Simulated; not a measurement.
**Molecular dynamics of GeH5SF (part 1 of 3)**

The run: molecular dynamics of GeH5SF. Method and program: RHF/def2-SVP.

It belongs to a series of runs on one base structure; here: dynamics from the highest image of the converged band. Figures and captions count atoms from 1; the log counts them from 0 in places.

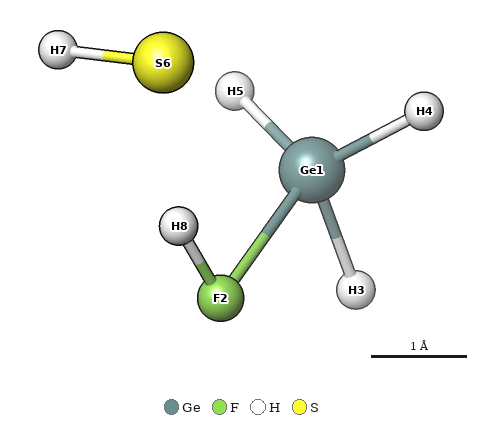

Figure 1. The input geometry (ball-and-stick view, seen at a tilt; atoms are numbered from 1 in the order of the input). Sticks mark near contacts. Bond lengths as drawn: F–Ge 2.04 Å, F–H 1.05 Å, Ge–H 1.52 to 1.53 Å and H–S 1.34 Å.

### Input file
```yaml
crystal:
  periodic: [false, false, false]
  atoms:
    - { symbol: Ge, position_ang: [-0.138631, 0.062482, -0.232552] }
    - { symbol: F, position_ang: [-0.178924, -0.094086, 1.802278] }
    - { symbol: H, position_ang: [1.368903, -0.138873, -0.034114] }
    - { symbol: H, position_ang: [-0.401143, 1.490487, -0.67023] }
    - { symbol: H, position_ang: [-0.648848, -1.096308, -1.073387] }
    - { symbol: S, position_ang: [-2.658711, 0.120196, 0.855572] }
    - { symbol: H, position_ang: [-2.91174, -1.188575, 0.75187] }
    - { symbol: H, position_ang: [-1.221905, -0.028122, 1.824164] }
basis:
  gaussian: { orbitals: def2-SVP }
hamiltonian:
  xc: hf
md:
  timestep: 0.5
  n_steps: 200
  ensemble: nve
  temperature: 300.0
  initial_velocities: maxwell_boltzmann
  seed: 5990
```

Launched with:
```bash
dft run input.yaml --threads 1 --pin off --max-ram 2048MiB --backend cpu --events-out ev --progress --plain --runs-dir out
```

### What the program printed
```
Engine: dft, aarch64-unknown-linux-gnu
Functional definition: HF
  exchange = exact_x
  correlation = 0
931 factors; integrals over basis functions are off by at most 3.5e-4 eV
mean field evaluation 1: about -70060.2197 eV, gradient 2.4e1 eV
mean field evaluation 2: about -70060.2537 eV, gradient 2.4e1 eV
mean field evaluation 4: about -70061.7550 eV, gradient 2.4e0 eV
mean field evaluation 8: about -70061.7775 eV, gradient 1.6e-4 eV
mean field -70061.77749026 eV, -2574.7228331886 hartree, gradient 2.3e-5 eV, S^2 0.000000; 0 other end points of the search recorded, 0 dependent functions left out
the calculation of the forces begins
reference -70061.77749026 eV, -2574.7228331886 hartree; 31, 31 occupied and 58, 58 virtual orbitals, 931 factors
md step     0: t =     0.00 fs  T =   300.0 K  F+E_penalty+E_count = -70061.77749026 eV  E_kin = 0.232668 eV  conserved = -70061.54482226 eV  (34 SCF iters)
these checks for a lower state are left out or cut short: starts, cluster_reference, orbital_swaps, neighbouring_geometries, increment
931 factors; integrals over basis functions are off by at most 3.5e-4 eV
mean field evaluation 16: about -70061.7734 eV, gradient 1.9e-3 eV
mean field -70061.77338102 eV, -2574.7226821768 hartree, gradient 2.2e-5 eV, S^2 0.000000; 0 other end points of the search recorded, 0 dependent functions left out
the calculation of the forces begins
reference -70061.77338102 eV, -2574.7226821768 hartree; 31, 31 occupied and 58, 58 virtual orbitals, 931 factors
md step     1: t =     0.50 fs  T =   294.8 K  F+E_penalty+E_count = -70061.77338102 eV  E_kin = 0.228621 eV  conserved = -70061.54476032 eV  (34 SCF iters)
[... from here on the SCF iterations and repeated set-up lines of each step are left out, up to the last step ...]
md step     2: t =     1.00 fs  T =   280.2 K  F+E_penalty+E_count = -70061.76194938 eV  E_kin = 0.217315 eV  conserved = -70061.54463429 eV  (35 SCF iters)
md step     3: t =     1.50 fs  T =   258.7 K  F+E_penalty+E_count = -70061.74511165 eV  E_kin = 0.200642 eV  conserved = -70061.54446964 eV  (35 SCF iters)
md step     4: t =     2.00 fs  T =   233.5 K  F+E_penalty+E_count = -70061.72541709 eV  E_kin = 0.181122 eV  conserved = -70061.54429557 eV  (34 SCF iters)
md step     5: t =     2.50 fs  T =   208.2 K  F+E_penalty+E_count = -70061.70558750 eV  E_kin = 0.161448 eV  conserved = -70061.54413975 eV  (35 SCF iters)
md step     6: t =     3.00 fs  T =   185.7 K  F+E_penalty+E_count = -70061.68807171 eV  E_kin = 0.144047 eV  conserved = -70061.54402517 eV  (34 SCF iters)
md step     7: t =     3.50 fs  T =   168.5 K  F+E_penalty+E_count = -70061.67468104 eV  E_kin = 0.130715 eV  conserved = -70061.54396572 eV  (35 SCF iters)
md step     8: t =     4.00 fs  T =   157.8 K  F+E_penalty+E_count = -70061.66636390 eV  E_kin = 0.122399 eV  conserved = -70061.54396485 eV  (34 SCF iters)
md step     9: t =     4.50 fs  T =   153.6 K  F+E_penalty+E_count = -70061.66314488 eV  E_kin = 0.119129 eV  conserved = -70061.54401633 eV  (34 SCF iters)
md step    10: t =     5.00 fs  T =   154.9 K  F+E_penalty+E_count = -70061.66421874 eV  E_kin = 0.120112 eV  conserved = -70061.54410676 eV  (35 SCF iters)
md step    11: t =     5.50 fs  T =   159.8 K  F+E_penalty+E_count = -70061.66815994 eV  E_kin = 0.123941 eV  conserved = -70061.54421908 eV  (34 SCF iters)
md step    12: t =     6.00 fs  T =   166.1 K  F+E_penalty+E_count = -70061.67319335 eV  E_kin = 0.128858 eV  conserved = -70061.54433580 eV  (34 SCF iters)
md step    13: t =     6.50 fs  T =   171.5 K  F+E_penalty+E_count = -70061.67747691 eV  E_kin = 0.133036 eV  conserved = -70061.54444049 eV  (34 SCF iters)
md step    14: t =     7.00 fs  T =   173.9 K  F+E_penalty+E_count = -70061.67936683 eV  E_kin = 0.134847 eV  conserved = -70061.54451944 eV  (36 SCF iters)
md step    15: t =     7.50 fs  T =   171.6 K  F+E_penalty+E_count = -70061.67764803 eV  E_kin = 0.133088 eV  conserved = -70061.54456033 eV  (36 SCF iters)
md step    16: t =     8.00 fs  T =   164.0 K  F+E_penalty+E_count = -70061.67172731 eV  E_kin = 0.127173 eV  conserved = -70061.54455436 eV  (36 SCF iters)
md step    17: t =     8.50 fs  T =   151.2 K  F+E_penalty+E_count = -70061.66176677 eV  E_kin = 0.117269 eV  conserved = -70061.54449818 eV  (36 SCF iters)
md step    18: t =     9.00 fs  T =   134.5 K  F+E_penalty+E_count = -70061.64872390 eV  E_kin = 0.104326 eV  conserved = -70061.54439764 eV  (35 SCF iters)
md step    19: t =     9.50 fs  T =   116.0 K  F+E_penalty+E_count = -70061.63424781 eV  E_kin = 0.089978 eV  conserved = -70061.54426939 eV  (30 SCF iters)
md step    20: t =    10.00 fs  T =    98.3 K  F+E_penalty+E_count = -70061.62040366 eV  E_kin = 0.076262 eV  conserved = -70061.54414118 eV  (25 SCF iters)
md step    21: t =    10.50 fs  T =    84.1 K  F+E_penalty+E_count = -70061.60924011 eV  E_kin = 0.065196 eV  conserved = -70061.54404393 eV  (25 SCF iters)
md step    22: t =    11.00 fs  T =    75.2 K  F+E_penalty+E_count = -70061.60230305 eV  E_kin = 0.058299 eV  conserved = -70061.54400378 eV  (24 SCF iters)
md step    23: t =    11.50 fs  T =    72.5 K  F+E_penalty+E_count = -70061.60023994 eV  E_kin = 0.056209 eV  conserved = -70061.54403090 eV  (24 SCF iters)
md step    24: t =    12.00 fs  T =    75.5 K  F+E_penalty+E_count = -70061.60264602 eV  E_kin = 0.058531 eV  conserved = -70061.54411514 eV  (25 SCF iters)
md step    25: t =    12.50 fs  T =    82.5 K  F+E_penalty+E_count = -70061.60821523 eV  E_kin = 0.063985 eV  conserved = -70061.54423026 eV  (25 SCF iters)
md step    26: t =    13.00 fs  T =    91.3 K  F+E_penalty+E_count = -70061.61513749 eV  E_kin = 0.070793 eV  conserved = -70061.54434497 eV  (25 SCF iters)
md step    27: t =    13.50 fs  T =    99.5 K  F+E_penalty+E_count = -70061.62158781 eV  E_kin = 0.077156 eV  conserved = -70061.54443205 eV  (25 SCF iters)
md step    28: t =    14.00 fs  T =   105.3 K  F+E_penalty+E_count = -70061.62614674 eV  E_kin = 0.081670 eV  conserved = -70061.54447719 eV  (25 SCF iters)
md step    29: t =    14.50 fs  T =   107.7 K  F+E_penalty+E_count = -70061.62803807 eV  E_kin = 0.083560 eV  conserved = -70061.54447830 eV  (24 SCF iters)
md step    30: t =    15.00 fs  T =   106.7 K  F+E_penalty+E_count = -70061.62717386 eV  E_kin = 0.082731 eV  conserved = -70061.54444274 eV  (24 SCF iters)
md step    31: t =    15.50 fs  T =   102.7 K  F+E_penalty+E_count = -70061.62405596 eV  E_kin = 0.079674 eV  conserved = -70061.54438153 eV  (24 SCF iters)
md step    32: t =    16.00 fs  T =    97.1 K  F+E_penalty+E_count = -70061.61961145 eV  E_kin = 0.075306 eV  conserved = -70061.54430593 eV  (24 SCF iters)
md step    33: t =    16.50 fs  T =    91.3 K  F+E_penalty+E_count = -70061.61501627 eV  E_kin = 0.070790 eV  conserved = -70061.54422584 eV  (24 SCF iters)
md step    34: t =    17.00 fs  T =    86.9 K  F+E_penalty+E_count = -70061.61152913 eV  E_kin = 0.067378 eV  conserved = -70061.54415104 eV  (25 SCF iters)
md step    35: t =    17.50 fs  T =    85.4 K  F+E_penalty+E_count = -70061.61032916 eV  E_kin = 0.066238 eV  conserved = -70061.54409151 eV  (25 SCF iters)
md step    36: t =    18.00 fs  T =    88.1 K  F+E_penalty+E_count = -70061.61235165 eV  E_kin = 0.068295 eV  conserved = -70061.54405693 eV  (25 SCF iters)
md step    37: t =    18.50 fs  T =    95.5 K  F+E_penalty+E_count = -70061.61812993 eV  E_kin = 0.074074 eV  conserved = -70061.54405572 eV  (25 SCF iters)
md step    38: t =    19.00 fs  T =   107.8 K  F+E_penalty+E_count = -70061.62766639 eV  E_kin = 0.083574 eV  conserved = -70061.54409211 eV  (24 SCF iters)
md step    39: t =    19.50 fs  T =   124.0 K  F+E_penalty+E_count = -70061.64036729 eV  E_kin = 0.096203 eV  conserved = -70061.54416456 eV  (24 SCF iters)
md step    40: t =    20.00 fs  T =   142.9 K  F+E_penalty+E_count = -70061.65506632 eV  E_kin = 0.110800 eV  conserved = -70061.54426596 eV  (24 SCF iters)
md step    41: t =    20.50 fs  T =   162.2 K  F+E_penalty+E_count = -70061.67014337 eV  E_kin = 0.125760 eV  conserved = -70061.54438368 eV  (24 SCF iters)
md step    42: t =    21.00 fs  T =   179.5 K  F+E_penalty+E_count = -70061.68373067 eV  E_kin = 0.139230 eV  conserved = -70061.54450059 eV  (34 SCF iters)
md step    43: t =    21.50 fs  T =   192.6 K  F+E_penalty+E_count = -70061.69398730 eV  E_kin = 0.149390 eV  conserved = -70061.54459763 eV  (35 SCF iters)
md step    44: t =    22.00 fs  T =   199.5 K  F+E_penalty+E_count = -70061.69940986 eV  E_kin = 0.154755 eV  conserved = -70061.54465481 eV  (34 SCF iters)
md step    45: t =    22.50 fs  T =   199.2 K  F+E_penalty+E_count = -70061.69914559 eV  E_kin = 0.154490 eV  conserved = -70061.54465539 eV  (36 SCF iters)
md step    46: t =    23.00 fs  T =   191.7 K  F+E_penalty+E_count = -70061.69325080 eV  E_kin = 0.148661 eV  conserved = -70061.54459007 eV  (35 SCF iters)
md step    47: t =    23.50 fs  T =   178.4 K  F+E_penalty+E_count = -70061.68282393 eV  E_kin = 0.138362 eV  conserved = -70061.54446217 eV  (35 SCF iters)
md step    48: t =    24.00 fs  T =   162.0 K  F+E_penalty+E_count = -70061.66993638 eV  E_kin = 0.125645 eV  conserved = -70061.54429125 eV  (35 SCF iters)
md step    49: t =    24.50 fs  T =   146.0 K  F+E_penalty+E_count = -70061.65731234 eV  E_kin = 0.113200 eV  conserved = -70061.54411278 eV  (35 SCF iters)
md step    50: t =    25.00 fs  T =   133.8 K  F+E_penalty+E_count = -70061.64777600 eV  E_kin = 0.103808 eV  conserved = -70061.54396844 eV  (36 SCF iters)
md step    51: t =    25.50 fs  T =   128.5 K  F+E_penalty+E_count = -70061.64359327 eV  E_kin = 0.099697 eV  conserved = -70061.54389612 eV  (35 SCF iters)
md step    52: t =    26.00 fs  T =   131.5 K  F+E_penalty+E_count = -70061.64589345 eV  E_kin = 0.101978 eV  conserved = -70061.54391514 eV  (35 SCF iters)
md step    53: t =    26.50 fs  T =   142.3 K  F+E_penalty+E_count = -70061.65437310 eV  E_kin = 0.110354 eV  conserved = -70061.54401944 eV  (35 SCF iters)
md step    54: t =    27.00 fs  T =   158.9 K  F+E_penalty+E_count = -70061.66738578 eV  E_kin = 0.123206 eV  conserved = -70061.54418023 eV  (35 SCF iters)
md step    55: t =    27.50 fs  T =   178.0 K  F+E_penalty+E_count = -70061.68238043 eV  E_kin = 0.138023 eV  conserved = -70061.54435757 eV  (35 SCF iters)
md step    56: t =    28.00 fs  T =   196.0 K  F+E_penalty+E_count = -70061.69652692 eV  E_kin = 0.152015 eV  conserved = -70061.54451167 eV  (35 SCF iters)
md step    57: t =    28.50 fs  T =   209.8 K  F+E_penalty+E_count = -70061.70733709 eV  E_kin = 0.162723 eV  conserved = -70061.54461379 eV  (35 SCF iters)
md step    58: t =    29.00 fs  T =   217.2 K  F+E_penalty+E_count = -70061.71312422 eV  E_kin = 0.168474 eV  conserved = -70061.54465053 eV  (35 SCF iters)
md step    59: t =    29.50 fs  T =   217.4 K  F+E_penalty+E_count = -70061.71323342 eV  E_kin = 0.168612 eV  conserved = -70061.54462182 eV  (35 SCF iters)
md step    60: t =    30.00 fs  T =   210.8 K  F+E_penalty+E_count = -70061.70805699 eV  E_kin = 0.163520 eV  conserved = -70061.54453723 eV  (35 SCF iters)
md step    61: t =    30.50 fs  T =   199.2 K  F+E_penalty+E_count = -70061.69888918 eV  E_kin = 0.154477 eV  conserved = -70061.54441266 eV  (35 SCF iters)
md step    62: t =    31.00 fs  T =   184.9 K  F+E_penalty+E_count = -70061.68768058 eV  E_kin = 0.143414 eV  conserved = -70061.54426654 eV  (34 SCF iters)
md step    63: t =    31.50 fs  T =   171.0 K  F+E_penalty+E_count = -70061.67674458 eV  E_kin = 0.132627 eV  conserved = -70061.54411753 eV  (34 SCF iters)
md step    64: t =    32.00 fs  T =   160.5 K  F+E_penalty+E_count = -70061.66845115 eV  E_kin = 0.124467 eV  conserved = -70061.54398393 eV  (36 SCF iters)
md step    65: t =    32.50 fs  T =   156.1 K  F+E_penalty+E_count = -70061.66493280 eV  E_kin = 0.121051 eV  conserved = -70061.54388205 eV  (35 SCF iters)
md step    66: t =    33.00 fs  T =   159.9 K  F+E_penalty+E_count = -70061.66782918 eV  E_kin = 0.124006 eV  conserved = -70061.54382286 eV  (34 SCF iters)
md step    67: t =    33.50 fs  T =   173.2 K  F+E_penalty+E_count = -70061.67810483 eV  E_kin = 0.134291 eV  conserved = -70061.54381345 eV  (34 SCF iters)
md step    68: t =    34.00 fs  T =   196.1 K  F+E_penalty+E_count = -70061.69595323 eV  E_kin = 0.152098 eV  conserved = -70061.54385482 eV  (34 SCF iters)
md step    69: t =    34.50 fs  T =   228.0 K  F+E_penalty+E_count = -70061.72080065 eV  E_kin = 0.176857 eV  conserved = -70061.54394359 eV  (34 SCF iters)
md step    70: t =    35.00 fs  T =   267.3 K  F+E_penalty+E_count = -70061.75138361 eV  E_kin = 0.207310 eV  conserved = -70061.54407376 eV  (34 SCF iters)
md step    71: t =    35.50 fs  T =   311.5 K  F+E_penalty+E_count = -70061.78586292 eV  E_kin = 0.241619 eV  conserved = -70061.54424365 eV  (34 SCF iters)
md step    72: t =    36.00 fs  T =   357.8 K  F+E_penalty+E_count = -70061.82191298 eV  E_kin = 0.277461 eV  conserved = -70061.54445173 eV  (35 SCF iters)
md step    73: t =    36.50 fs  T =   402.4 K  F+E_penalty+E_count = -70061.85679434 eV  E_kin = 0.312101 eV  conserved = -70061.54469351 eV  (34 SCF iters)
md step    74: t =    37.00 fs  T =   441.7 K  F+E_penalty+E_count = -70061.88748110 eV  E_kin = 0.342534 eV  conserved = -70061.54494667 eV  (35 SCF iters)
md step    75: t =    37.50 fs  T =   471.8 K  F+E_penalty+E_count = -70061.91104309 eV  E_kin = 0.365890 eV  conserved = -70061.54515294 eV  (34 SCF iters)
md step    76: t =    38.00 fs  T =   490.4 K  F+E_penalty+E_count = -70061.92552707 eV  E_kin = 0.380316 eV  conserved = -70061.54521138 eV  (34 SCF iters)
md step    77: t =    38.50 fs  T =   498.2 K  F+E_penalty+E_count = -70061.93140240 eV  E_kin = 0.386396 eV  conserved = -70061.54500655 eV  (35 SCF iters)
md step    78: t =    39.00 fs  T =   501.1 K  F+E_penalty+E_count = -70061.93311156 eV  E_kin = 0.388622 eV  conserved = -70061.54448927 eV  (35 SCF iters)
md step    79: t =    39.50 fs  T =   510.3 K  F+E_penalty+E_count = -70061.93954528 eV  E_kin = 0.395769 eV  conserved = -70061.54377649 eV  (35 SCF iters)
md step    80: t =    40.00 fs  T =   540.1 K  F+E_penalty+E_count = -70061.96206520 eV  E_kin = 0.418890 eV  conserved = -70061.54317560 eV  (35 SCF iters)
md step    81: t =    40.50 fs  T =   601.9 K  F+E_penalty+E_count = -70062.00988388 eV  E_kin = 0.466845 eV  conserved = -70061.54303843 eV  (35 SCF iters)
md step    82: t =    41.00 fs  T =   698.2 K  F+E_penalty+E_count = -70062.08497554 eV  E_kin = 0.541462 eV  conserved = -70061.54351324 eV  (35 SCF iters)
md step    83: t =    41.50 fs  T =   819.5 K  F+E_penalty+E_count = -70062.18002204 eV  E_kin = 0.635606 eV  conserved = -70061.54441568 eV  (35 SCF iters)
md step    84: t =    42.00 fs  T =   948.7 K  F+E_penalty+E_count = -70062.28115934 eV  E_kin = 0.735800 eV  conserved = -70061.54535909 eV  (34 SCF iters)
md step    85: t =    42.50 fs  T =  1067.2 K  F+E_penalty+E_count = -70062.37371623 eV  E_kin = 0.827711 eV  conserved = -70061.54600481 eV  (34 SCF iters)
md step    86: t =    43.00 fs  T =  1161.9 K  F+E_penalty+E_count = -70062.44735972 eV  E_kin = 0.901145 eV  conserved = -70061.54621494 eV  (34 SCF iters)
md step    87: t =    43.50 fs  T =  1227.9 K  F+E_penalty+E_count = -70062.49835503 eV  E_kin = 0.952317 eV  conserved = -70061.54603799 eV  (35 SCF iters)
md step    88: t =    44.00 fs  T =  1268.0 K  F+E_penalty+E_count = -70062.52901961 eV  E_kin = 0.983407 eV  conserved = -70061.54561216 eV  (35 SCF iters)
md step    89: t =    44.50 fs  T =  1290.2 K  F+E_penalty+E_count = -70062.54571852 eV  E_kin = 1.000638 eV  conserved = -70061.54508094 eV  (35 SCF iters)
```

Timing: the run behind this (8 atoms in its input) took 6.1 min (wall time) on one thread of Arm Neoverse V2, with a peak memory of 0.17 GiB. The host was shared, and the program was a development build.
